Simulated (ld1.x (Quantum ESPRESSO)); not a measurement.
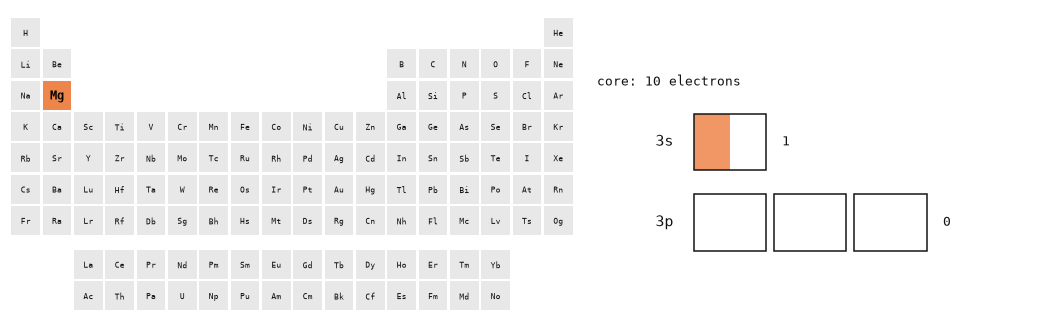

Left, the place of magnesium in the periodic table; right, the valence shells of the reference configuration: a box for each of the 2l + 1 orbitals, shaded by the share of the shell that is filled, with the electron count at the right.

**Pseudopotential generation: Mg (part 1 of 2)**

System: magnesium (Mg, Z = 12), core [Ne], reference valence 3s1 3p0 (an ion of charge +1), valence charge 2.
Method: PAW potential, LDA (PZ), scalar-relativistic, made with ld1.x (Quantum ESPRESSO) 7.5.

**The program's output**
```
     Program LD1 v.7.5
     --------------------------- All-electron run ----------------------------

     Mg
     scalar relativistic calculation

     atomic number is 12.00
     dft =PZ   lsd =0 sic =0 latt =0  beta=0.20 tr2=1.0E-14
     Exchange-correlation= PZ
                           (   1   1   0   0   0   0   0)
     mesh =1129 r(mesh) = 100.99726 a.u. xmin = -7.00 dx = 0.01250
     1 Ry =  13.60569312 eV, c = 137.03599908

     n l     nl                  e(Ry)          e(Ha)          e(eV)
     1 0     1S 1( 2.00)       -92.8054       -46.4027     -1262.6814
     2 0     2S 1( 2.00)        -6.4972        -3.2486       -88.3989
     2 1     2P 1( 6.00)        -4.1023        -2.0512       -55.8150
     3 0     3S 1( 1.00)        -0.8472        -0.4236       -11.5274
     3 1     3P 1( 0.00)        -0.5265        -0.2633        -7.1639

     final scf error:  2.2E-15 reached in  26 iterations

     Etot =    -398.313724 Ry,    -199.156862 Ha,   -5419.334302 eV

     Ekin =     398.334957 Ry,     199.167479 Ha,    5419.623192 eV
     Encl =    -950.137156 Ry,    -475.068578 Ha,  -12927.274567 eV
     Eh   =     184.052953 Ry,      92.026476 Ha,    2504.167995 eV
     Exc  =     -30.564479 Ry,     -15.282239 Ha,    -415.850920 eV

     normalization and overlap integrals

     s(1S/1S) =  1.000000  <r> =   0.1311  <r2> =    0.0232  r(max) =   0.0854
     s(2S/2S) =  1.000000  <r> =   0.7000  <r2> =    0.5904  r(max) =   0.5502
     s(2P/2P) =  1.000000  <r> =   0.6886  <r2> =    0.6095  r(max) =   0.4796
     s(3S/3S) =  1.000000  <r> =   2.7763  <r2> =    8.8976  r(max) =   2.3457
     s(3P/3P) =  1.000000  <r> =   3.4538  <r2> =   13.8634  r(max) =   2.9011

     ------------------------ End of All-electron run ------------------------

     --------------------- Generating PAW atomic setup --------------------

      Generating local potential from pseudized AE potential:
      Matching radius rcloc =   1.7500

      Local pseudo, rcloc= 1.760 Estimated cut-off energy=     7.44 Ry

      Computing core charge for nlcc:

       r > 2.20 : true rho core
      Core charge pseudized with two Bessel functions
      Integrated core pseudo-charge :   0.84
      Wfc-us  3S rcutus= 2.317  Estimated cut-off energy=     8.25 Ry
      Wfc-us  3S rcutus= 2.317  Estimated cut-off energy=    19.18 Ry
      Wfc-us  3P rcutus= 2.625  Estimated cut-off energy=    10.68 Ry
      Wfc-us  3P rcutus= 2.625  Estimated cut-off energy=    14.32 Ry
      Wfc-us  3D rcutus= 2.760  Estimated cut-off energy=    14.29 Ry
      Wfc-us  3D rcutus= 2.760  Estimated cut-off energy=    15.25 Ry

     Required augmentation: PSQ   radius:    2.750000

     Q pseudized with Bessel functions
     Expected ecutrho=      81.3067 due to l1=  1   l2=  2

     Estimated PAW energy =  -31.210907 Ryd

     The PAW screened D coefficients
     0.61451     0.59330     0.00000     0.00000     0.00000     0.00000
     0.59330     0.89576     0.00000     0.00000     0.00000     0.00000
     0.00000     0.00000     0.15744     0.19851     0.00000     0.00000
     0.00000     0.00000     0.19851     0.26117     0.00000     0.00000
     0.00000     0.00000     0.00000     0.00000    -0.01166    -0.01246
     0.00000     0.00000     0.00000     0.00000    -0.01246    -0.01038

     The PAW descreened D coefficients (US)
     0.45137     0.45328     0.00000     0.00000     0.00000     0.00000
     0.45328     0.90202     0.00000     0.00000     0.00000     0.00000
     0.00000     0.00000     0.19845     0.21979     0.00000     0.00000
     0.00000     0.00000     0.21979     0.25261     0.00000     0.00000
     0.00000     0.00000     0.00000     0.00000     0.06991     0.08213
     0.00000     0.00000     0.00000     0.00000     0.08213     0.10411

     ------------------- End of pseudopotential generation -------------------

     --------------------------- All-electron run ----------------------------

     Mg
     scalar relativistic calculation

     atomic number is 12.00
     dft = SLA  PZ   NOGX NOGC   lsd =0 sic =0 latt =0  beta=0.20 tr2=1.0E-14
     Exchange-correlation=  SLA  PZ   NOGX NOGC
                           (   1   1   0   0   0   0   0)
     mesh =1129 r(mesh) = 100.99726 a.u. xmin = -7.00 dx = 0.01250
     1 Ry =  13.60569312 eV, c = 137.03599908

     n l     nl                  e(Ry)          e(Ha)          e(eV)
     1 0     1S 1( 2.00)       -92.8054       -46.4027     -1262.6814
     2 0     2S 1( 2.00)        -6.4972        -3.2486       -88.3989
     2 1     2P 1( 6.00)        -4.1023        -2.0512       -55.8150
     3 0     3S 1( 1.00)        -0.8472        -0.4236       -11.5274
     3 1     3P 1( 0.00)        -0.5265        -0.2633        -7.1639

     final scf error:  2.2E-15 reached in  26 iterations

     Etot =    -398.313724 Ry,    -199.156862 Ha,   -5419.334302 eV

     Ekin =     398.334957 Ry,     199.167479 Ha,    5419.623192 eV
     Encl =    -950.137156 Ry,    -475.068578 Ha,  -12927.274567 eV
     Eh   =     184.052953 Ry,      92.026476 Ha,    2504.167995 eV
     Exc  =     -30.564479 Ry,     -15.282239 Ha,    -415.850920 eV

     normalization and overlap integrals

     s(1S/1S) =  1.000000  <r> =   0.1311  <r2> =    0.0232  r(max) =   0.0854
     s(2S/2S) =  1.000000  <r> =   0.7000  <r2> =    0.5904  r(max) =   0.5502
     s(2P/2P) =  1.000000  <r> =   0.6886  <r2> =    0.6095  r(max) =   0.4796
     s(3S/3S) =  1.000000  <r> =   2.7763  <r2> =    8.8976  r(max) =   2.3457
     s(3P/3P) =  1.000000  <r> =   3.4538  <r2> =   13.8634  r(max) =   2.9011

     ------------------------ End of All-electron run ------------------------

     Computing logarithmic derivative in   2.99326
     Computing logarithmic derivative in   2.99326
     Computing the partial wave expansion
     R is outside the sphere for l=    0 j= 0.00
     R is outside the sphere for l=    0 j= 0.00
     R is outside the sphere for l=    1 j= 0.00
     R is outside the sphere for l=    1 j= 0.00
     R is outside the sphere for l=    2 j= 0.00
     R is outside the sphere for l=    2 j= 0.00

     ---------------------- Testing the pseudopotential ----------------------

     Mg
     scalar relativistic calculation

     atomic number is 12.00   valence charge is  2.00
     dft = SLA  PZ   NOGX NOGC   lsd =0 sic =0 latt =0  beta=0.20 tr2=1.0E-14
     mesh =1129 r(mesh) = 100.99726 xmin = -7.00 dx = 0.01250

     n l     nl             e AE (Ry)        e PS (Ry)    De AE-PS (Ry)
     1 0     3S   1( 1.00)       -0.84725       -0.84725        0.00000
     2 1     3P   1( 0.00)       -0.52653       -0.52654        0.00000

     eps = 1.1E-17  iter =  3

     Etot =    -398.313724 Ry,    -199.156862 Ha,   -5419.334302 eV
     Etotps =   -31.210908 Ry,     -15.605454 Ha,    -424.646043 eV

     Ekin =       1.823230 Ry,       0.911615 Ha,      24.806302 eV
     Encl =      -2.794629 Ry,      -1.397315 Ha,     -38.022869 eV
     Ehrt =       0.324970 Ry,       0.162485 Ha,       4.421440 eV
     Ecxc =     -30.564479 Ry,     -15.282239 Ha,    -415.850916 eV
     (Ecc =      -0.486095 Ry,      -0.243048 Ha,      -6.613665 eV)

     ---------------------- End of pseudopotential test ----------------------
```

**Output of the test run (extracts)**
```
     ---------------------- Testing the pseudopotential ----------------------

     Mg
     scalar relativistic calculation

     atomic number is 12.00   valence charge is  2.00
     dft =SLA  PZ   NOGX NOGC   lsd =0 sic =0 latt =0  beta=0.20 tr2=1.0E-14
     mesh =1129 r(mesh) = 100.99726 xmin = -7.00 dx = 0.01250

     n l     nl             e AE (Ry)        e PS (Ry)    De AE-PS (Ry)
     1 0     3S   1( 1.00)       -0.84725       -0.84725        0.00000
     2 1     3P   1( 0.00)       -0.52653       -0.52654        0.00000

     eps = 1.1E-17  iter =  3

     Etot =    -398.313724 Ry,    -199.156862 Ha,   -5419.334302 eV
     Etotps =   -31.210908 Ry,     -15.605454 Ha,    -424.646043 eV

     Ekin =       1.823230 Ry,       0.911615 Ha,      24.806302 eV
     Encl =      -2.794629 Ry,      -1.397315 Ha,     -38.022869 eV
     Ehrt =       0.324970 Ry,       0.162485 Ha,       4.421440 eV
     Ecxc =     -30.564479 Ry,     -15.282239 Ha,    -415.850916 eV
     (Ecc =      -0.486095 Ry,      -0.243048 Ha,      -6.613665 eV)

     ---------------------- End of pseudopotential test ----------------------

     ---------------------- Testing the pseudopotential ----------------------

     Mg
     scalar relativistic calculation

     atomic number is 12.00   valence charge is  2.00
     dft =SLA  PZ   NOGX NOGC   lsd =0 sic =0 latt =0  beta=0.20 tr2=1.0E-14
     mesh =1129 r(mesh) = 100.99726 xmin = -7.00 dx = 0.01250

     n l     nl             e AE (Ry)        e PS (Ry)    De AE-PS (Ry)
     1 0     3S   1( 2.00)       -0.35187       -0.35139       -0.00047
     2 1     3P   1( 0.00)       -0.10122       -0.10123        0.00001

     eps = 4.5E-15  iter = 12

     Etot =    -398.907132 Ry,    -199.453566 Ha,   -5427.408021 eV
     Etotps =   -31.803897 Ry,     -15.901948 Ha,    -432.714059 eV
     dEtot_ae =      -0.593407 Ry
     dEtot_ps =      -0.592988 Ry,   Delta E=      -0.000419 Ry

     Ekin =       2.688199 Ry,       1.344100 Ha,      36.574811 eV
     Encl =      -4.667286 Ry,      -2.333643 Ha,     -63.501664 eV
     Ehrt =       1.155439 Ry,       0.577720 Ha,      15.720551 eV
     Ecxc =     -30.980249 Ry,     -15.490124 Ha,    -421.507758 eV
     (Ecc =      -0.486095 Ry,      -0.243048 Ha,      -6.613665 eV)

     ---------------------- End of pseudopotential test ----------------------

     ---------------------- Testing the pseudopotential ----------------------

     Mg
     scalar relativistic calculation

     atomic number is 12.00   valence charge is  2.00
     dft =SLA  PZ   NOGX NOGC   lsd =0 sic =0 latt =0  beta=0.20 tr2=1.0E-14
     mesh =1129 r(mesh) = 100.99726 xmin = -7.00 dx = 0.01250

     n l     nl             e AE (Ry)        e PS (Ry)    De AE-PS (Ry)
     1 0     3S   1( 1.50)       -0.59033       -0.58981       -0.00053
     2 1     3P   1( 0.00)       -0.30245       -0.30227       -0.00019

     eps = 8.9E-15  iter =  7

     Etot =    -398.672518 Ry,    -199.336259 Ha,   -5424.215932 eV
     Etotps =   -31.569543 Ry,     -15.784771 Ha,    -429.525510 eV
     dEtot_ae =      -0.358793 Ry
     dEtot_ps =      -0.358634 Ry,   Delta E=      -0.000159 Ry

     Ekin =       2.356290 Ry,       1.178145 Ha,      32.058964 eV
     Encl =      -3.834951 Ry,      -1.917476 Ha,     -52.177168 eV
     Ehrt =       0.691995 Ry,       0.345998 Ha,       9.415078 eV
     Ecxc =     -30.782877 Ry,     -15.391439 Ha,    -418.822383 eV
     (Ecc =      -0.486095 Ry,      -0.243048 Ha,      -6.613665 eV)

     ---------------------- End of pseudopotential test ----------------------

     ---------------------- Testing the pseudopotential ----------------------

     Mg
     scalar relativistic calculation

     atomic number is 12.00   valence charge is  2.00
     dft =SLA  PZ   NOGX NOGC   lsd =0 sic =0 latt =0  beta=0.20 tr2=1.0E-14
     mesh =1129 r(mesh) = 100.99726 xmin = -7.00 dx = 0.01250

     n l     nl             e AE (Ry)        e PS (Ry)    De AE-PS (Ry)
     1 0     3S   1( 1.00)       -0.42407       -0.42383       -0.00025
     2 1     3P   1( 1.00)       -0.15650       -0.15647       -0.00003

     eps = 9.8E-15  iter = 10

     Etot =    -398.648189 Ry,    -199.324095 Ha,   -5423.884925 eV
     Etotps =   -31.545305 Ry,     -15.772653 Ha,    -429.195744 eV
     dEtot_ae =      -0.334465 Ry
     dEtot_ps =      -0.334397 Ry,   Delta E=      -0.000068 Ry

     Ekin =       2.281399 Ry,       1.140700 Ha,      31.040019 eV
     Encl =      -3.970874 Ry,      -1.985437 Ha,     -54.026498 eV
     Ehrt =       1.003072 Ry,       0.501536 Ha,      13.647486 eV
     Ecxc =     -30.858902 Ry,     -15.429451 Ha,    -419.856751 eV
     (Ecc =      -0.486095 Ry,      -0.243048 Ha,      -6.613665 eV)

     ---------------------- End of pseudopotential test ----------------------

     ---------------------- Testing the pseudopotential ----------------------

     Mg
     scalar relativistic calculation

     atomic number is 12.00   valence charge is  2.00
     dft =SLA  PZ   NOGX NOGC   lsd =0 sic =0 latt =0  beta=0.20 tr2=1.0E-14
     mesh =1129 r(mesh) = 100.99726 xmin = -7.00 dx = 0.01250

     n l     nl             e AE (Ry)        e PS (Ry)    De AE-PS (Ry)
     1 0     3S   1( 0.00)       -0.48104       -0.48121        0.00017
     2 1     3P   1( 2.00)       -0.19845       -0.19849        0.00004

     eps = 2.5E-15  iter =  7

     Etot =    -398.372835 Ry,    -199.186417 Ha,   -5420.138541 eV
     Etotps =   -31.269993 Ry,     -15.634996 Ha,    -425.449927 eV
     dEtot_ae =      -0.059111 Ry
     dEtot_ps =      -0.059084 Ry,   Delta E=      -0.000026 Ry

     Ekin =       1.841486 Ry,       0.920743 Ha,      25.054698 eV
     Encl =      -3.254354 Ry,      -1.627177 Ha,     -44.277739 eV
     Ehrt =       0.905037 Ry,       0.452519 Ha,      12.313660 eV
     Ecxc =     -30.762163 Ry,     -15.381081 Ha,    -418.540546 eV
     (Ecc =      -0.486095 Ry,      -0.243048 Ha,      -6.613665 eV)

     ---------------------- End of pseudopotential test ----------------------

     ---------------------- Testing the pseudopotential ----------------------

     Mg
     scalar relativistic calculation

     atomic number is 12.00   valence charge is  2.00
     dft =SLA  PZ   NOGX NOGC   lsd =0 sic =0 latt =0  beta=0.20 tr2=1.0E-14
     mesh =1129 r(mesh) = 100.99726 xmin = -7.00 dx = 0.01250

     n l     nl             e AE (Ry)        e PS (Ry)    De AE-PS (Ry)
     1 0     3S   1( 0.00)       -0.90437       -0.90541        0.00105
     2 1     3P   1( 1.00)       -0.57899       -0.57956        0.00057

     eps = 2.3E-15  iter =  4

     Etot =    -397.990967 Ry,    -198.995484 Ha,   -5414.942965 eV
     Etotps =   -30.887917 Ry,     -15.443958 Ha,    -420.251519 eV
     dEtot_ae =       0.322757 Ry
     dEtot_ps =       0.322992 Ry,   Delta E=      -0.000234 Ry

     Ekin =       1.313834 Ry,       0.656917 Ha,      17.875624 eV
     Encl =      -2.007591 Ry,      -1.003795 Ha,     -27.314667 eV
     Ehrt =       0.264487 Ry,       0.132243 Ha,       3.598528 eV
     Ecxc =     -30.458647 Ry,     -15.229324 Ha,    -414.411004 eV
     (Ecc =      -0.486095 Ry,      -0.243048 Ha,      -6.613665 eV)

     ---------------------- End of pseudopotential test ----------------------
```

(Continued in part 2.) Outcome of the run: generated.

Cost: the run behind this took 2.2 s (wall time) on one thread (processor not recorded).
